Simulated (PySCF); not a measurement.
**C$_{6}$H$_{7}$NS (SMILES C=CCc1ccsn1): density, localisation and related maps**

| atom | x (Å) | y (Å) | z (Å) |
| --- | --- | --- | --- |
| C | -2.4134 | 0.4988 | -0.6279 |
| C | -1.5914 | -0.4629 | -0.2540 |
| C | -0.6923 | -0.3891 | 0.9450 |
| C | 0.7362 | -0.3824 | 0.4980 |
| C | 1.3565 | 0.6952 | -0.1827 |
| C | 2.6475 | 0.3812 | -0.4784 |
| S | 2.9968 | -1.1979 | 0.0942 |
| N | 1.4988 | -1.4267 | 0.6963 |
| H | -2.5057 | 1.4169 | -0.0698 |
| H | -3.0369 | 0.4091 | -1.5013 |
| H | -1.5094 | -1.3750 | -0.8301 |
| H | -0.8492 | -1.2615 | 1.5821 |
| H | -0.9013 | 0.5192 | 1.5142 |
| H | 0.8672 | 1.6198 | -0.4256 |
| H | 3.3922 | 0.9631 | -0.9819 |

Geometry: GFN2-xTB, NEB image 0 of 0 to 8.

Level of theory: PBE0/pcSseg-1, SCF density, gas phase, non-relativistic in PySCF 2.14.0.

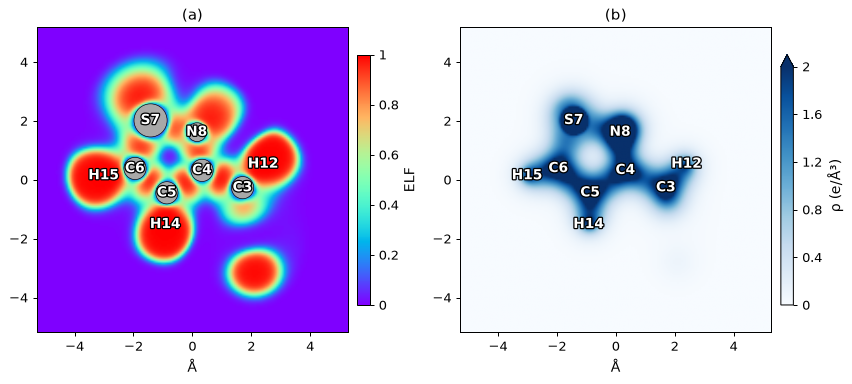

Figure 1. (a) ELF; (b) total electron density on the plane of atoms C6, S7 and N8. Grey discs cover the atomic cores in the ELF map.

**What do the fields say about this system?**

- The plane passes through C, S, N and H nuclei.
- C–N (1.31 Å): ρ is about 2.6 e/Å³ halfway; the ELF peaks at about 0.90 between the atoms (a covalent bond).
- S–N (1.63 Å): ρ at the midpoint is about 1.7 e/Å³; the ELF peaks at about 0.85 between the atoms: a covalent bond.
- C–S (1.72 Å): ρ at the midpoint is about 1.5 e/Å³; the ELF peaks at about 0.90 between the atoms: localised, covalent bonding.
- C–H (1.07 Å): ρ at the midpoint is about 2.1 e/Å³; the ELF climbs to about 1 towards the hydrogen, as it does in any bond to H (a covalent bond by its length).
- C–C (1.36 Å): the density is about 2.2 e/Å³ at the midpoint; the ELF peaks at about 0.95 between the atoms: a covalent bond.
- The ELF also peaks beside N8 and S7, away from the bonds: lone-pair regions.

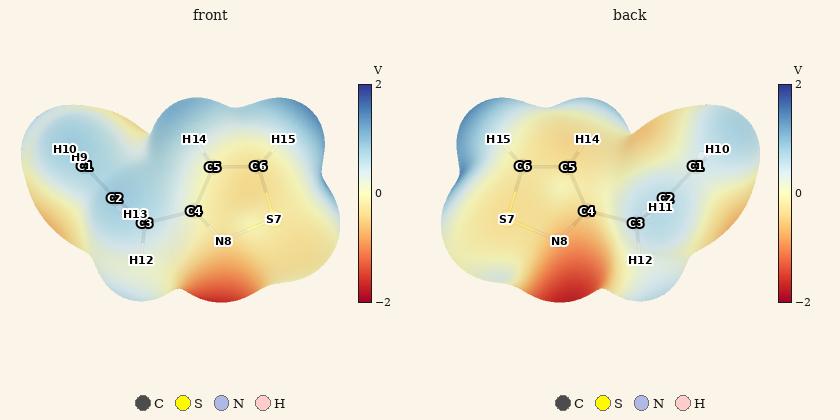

Figure 2. The molecular electrostatic potential painted on the density surface at 0.002 e/bohr³, seen from the front and from behind; the colour scale runs from red (negative) to blue (positive).

**Describe the electrostatic potential map.**

The most negative region (about −1.7 V) lies over N8, the most positive (about +1.4 V) over C6, S7 and H15. N8 is a likely acceptor of a hydrogen bond.

**How polar is the molecule by this calculation?**

Its dipole moment is 2.21 D.

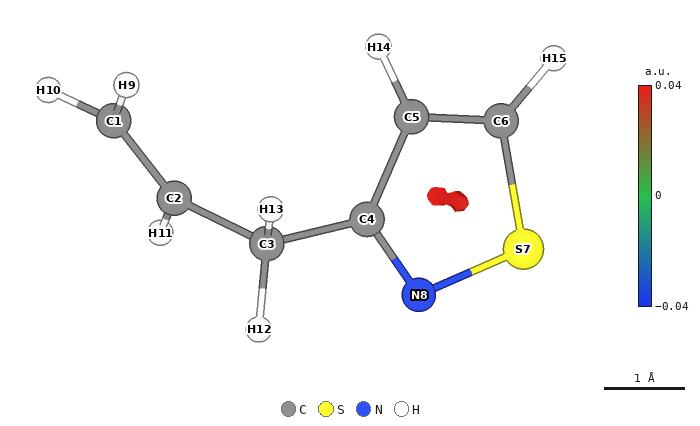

Figure 3. Non-covalent interaction (NCI) plot: the surface where the reduced density gradient is 0.4, for densities under 0.05 a.u., coloured by sign(λ₂)ρ; seen at a tilt.

**What holds or crowds the atoms apart from the covalent bonds?**

Inside the ring or cage of C4, C5, C6, S7 and N8: steric crowding (red).

Timing: the PBE0/pcSseg-1 NMR shielding run behind this (15 atoms in its input) took 27 s of wall time on one thread of Arm Neoverse V1, with a peak memory of 0.81 GiB. The host was shared with other jobs.
